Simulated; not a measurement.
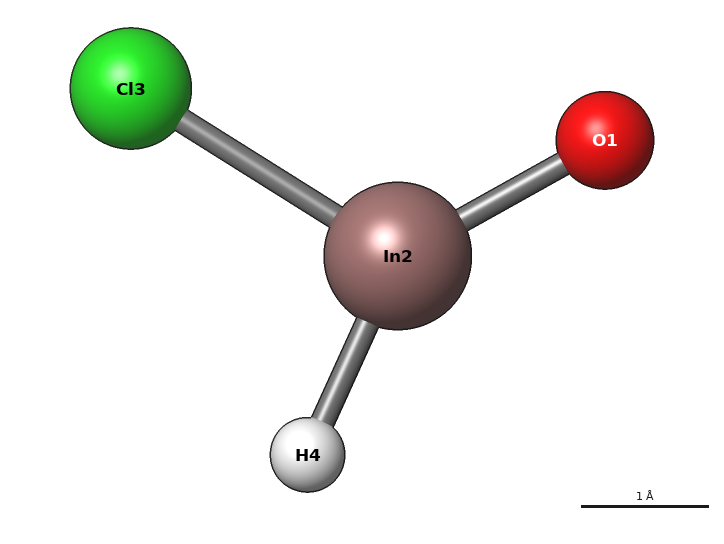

Orthographic view with a scale bar. Charge −1, singlet. Computed geometry: PBE0-D4/def2-TZVPD optimisation. No frequency run is at hand to confirm it as a minimum.

Write Cartesian coordinates in Å in the frame of the picture: x to the right, y up, z towards the viewer, origin at the mean of the atomic positions.

```xyz
4
ClHInO
O    1.94   0.75   0.02
In   0.30  -0.17   0.02
Cl  -1.82   1.16  -0.16
H   -0.42  -1.74   0.12
```

The PBE0-D4/def2-TZVPD relaxation behind this (4 atoms in its input) took 21 s of wall time on 2 threads of Arm Neoverse V1. The host was shared, so the time is rough. The program was a development build.
